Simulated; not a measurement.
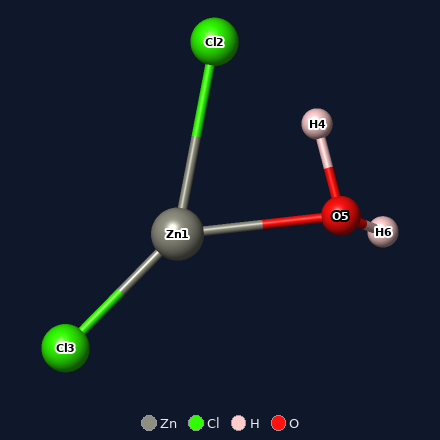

The system is the reacting system Cl2H2OZn (fragments Cl₂Zn + H₂O where the first distance is long, ClHOZn + ClH where the second is long); the picture shows the reference structure. 
- First axis: distance Zn1–O5 (bond that forms). Second axis: distance H4–O5 (bond that breaks).
- Relaxed at each point: all other coordinates.
- The scan uses a 12 × 12 grid.
- Points are written as (first, second).
- Energies are in kcal/mol, from the lowest grid point.
- Energies and slopes of some neighbouring points disagree (a jump in structure or state, or too coarse a mesh). The reference is spin-restricted, so regions where a bond is pulled apart into radicals lie too high.
- Theory: RHF/def2-SVP.

Its coordinates:

| atom | x (Å) | y (Å) | z (Å) |
| --- | --- | --- | --- |
| Zn | -0.4582 | -0.6980 | -0.6883 |
| Cl | 2.1018 | -0.2179 | -0.4369 |
| Cl | -1.9543 | -1.9833 | -1.5091 |
| H | 0.9850 | 0.8204 | 0.4321 |
| O | -0.2472 | 1.0423 | 0.6357 |
| H | -0.4271 | 1.0366 | 1.5664 |

Range: distance Zn1–O5 (bond that forms) from 1.692 to 3.492 Å; distance H4–O5 (bond that breaks) from 0.873 to 2.673 Å.

### What landscape does the calculation give?

The lowest grid point is at (2.047 Å, 0.963 Å). Some other grid points that lie below all their computed neighbours, which need not make them true minima: (1.782 Å, 1.896 Å) (39 kcal/mol higher). The highest grid point, (3.492 Å, 2.673 Å), lies 153 kcal/mol above the lowest.

| second ↓, first → | 1.692 | 1.782 | 1.906 | 2.047 | 2.200 | 2.364 | 2.536 | 2.715 | 2.901 | 3.093 | 3.290 | 3.492 |
| --- | --- | --- | --- | --- | --- | --- | --- | --- | --- | --- | --- | --- |
| 2.673 | 44 | 41 | 43 | 52 | 64 | 78 | 92 | 107 | 120 | 132 | 144 | 153 |
| 2.471 | 43 | 40 | 42 | 51 | 63 | 76 | 91 | 104 | 118 | 129 | 140 | 149 |
| 2.274 | 43 | 39 | 42 | 50 | 61 | 75 | 89 | 102 | 114 | 126 | 135 | 143 |
| 2.082 | 43 | 39 | 41 | 48 | 60 | 73 | 86 | 99 | 110 | 121 | 129 | 135 |
| 1.896 | 43 | 39 | 40 | 47 | 58 | 70 | 83 | 95 | 105 | 114 | 121 | 126 |
| 1.717 | 43 | 39 | 40 | 47 | 56 | 68 | 79 | 89 | 98 | 105 | 110 | 113 |
| 1.545 | 45 | 40 | 40 | 45 | 54 | 63 | 72 | 80 | 86 | 90 | 93 | 95 |
| 1.381 | 47 | 40 | 39 | 42 | 47 | 53 | 58 | 62 | 65 | 68 | 69 | 70 |
| 1.228 | 46 | 37 | 31 | 30 | 30 | 33 | 35 | 38 | 40 | 42 | 44 | 45 |
| 1.087 | 33 | 21 | 13 | 10 | 10 | 12 | 15 | 17 | 19 | 21 | 23 | 24 |
| 0.963 | 24 | 12 | 3 | 0 | 0 | 2 | 5 | 7 | 10 | 12 | 13 | 14 |
| 0.873 | 29 | 17 | 8 | 5 | 5 | 6 | 9 | 11 | 14 | 16 | 17 | 19 |

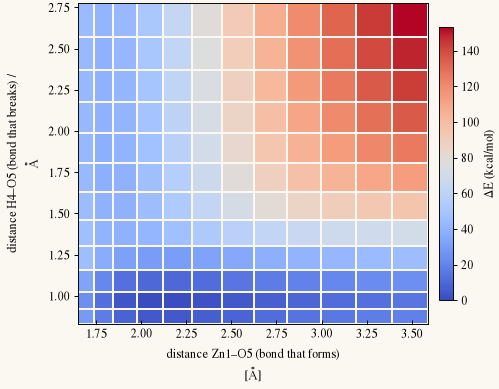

Drawn: one coloured cell a grid point.

Time for the 144 points that were run: 26 min on 1 thread of Arm Neoverse V2, on a shared host.
